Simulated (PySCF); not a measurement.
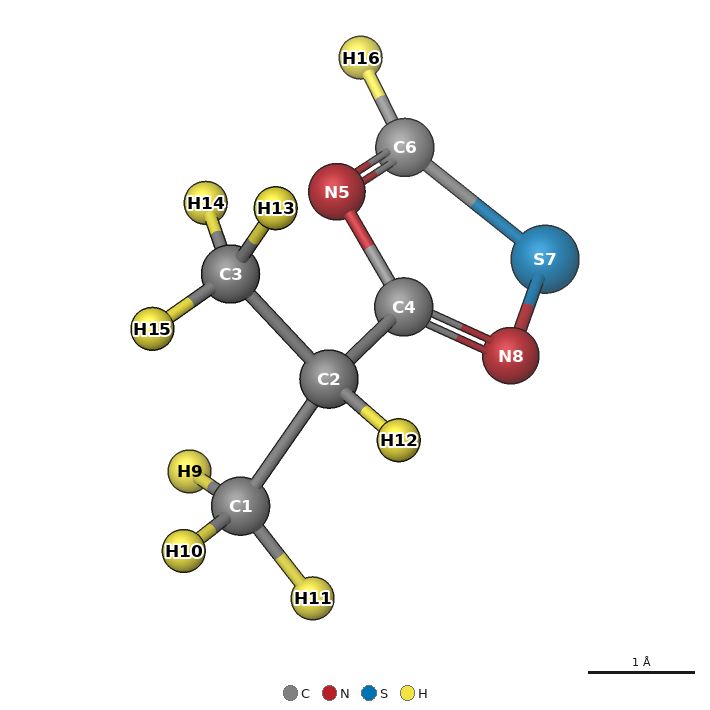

Geometry: a frame of a GFN2-xTB molecular-dynamics simulation, not a minimum.

Give these bond angles: C1–C2–C4, C1–C2–H12, C2–C1–H9, C2–C1–H11, C2–C3–H14, C2–C3–H15, C2–C4–N8, C3–C2–H12, C4–N5–C6, C4–N8–S7, N5–C4–N8, S7–C6–H16.

| angle | degrees |
| --- | --- |
| C1–C2–C4 | 104.9 |
| C1–C2–H12 | 100.9 |
| C2–C1–H9 | 110.5 |
| C2–C1–H11 | 111.4 |
| C2–C3–H14 | 111.1 |
| C2–C3–H15 | 106.0 |
| C2–C4–N8 | 125.7 |
| C3–C2–H12 | 121.6 |
| C4–N5–C6 | 109.1 |
| C4–N8–S7 | 110.5 |
| N5–C4–N8 | 118.3 |
| S7–C6–H16 | 129.5 |

The PBE0/pcSseg-1 NMR shielding run behind this (16 atoms in its input) took 72 s of wall time on one thread (processor not recorded).
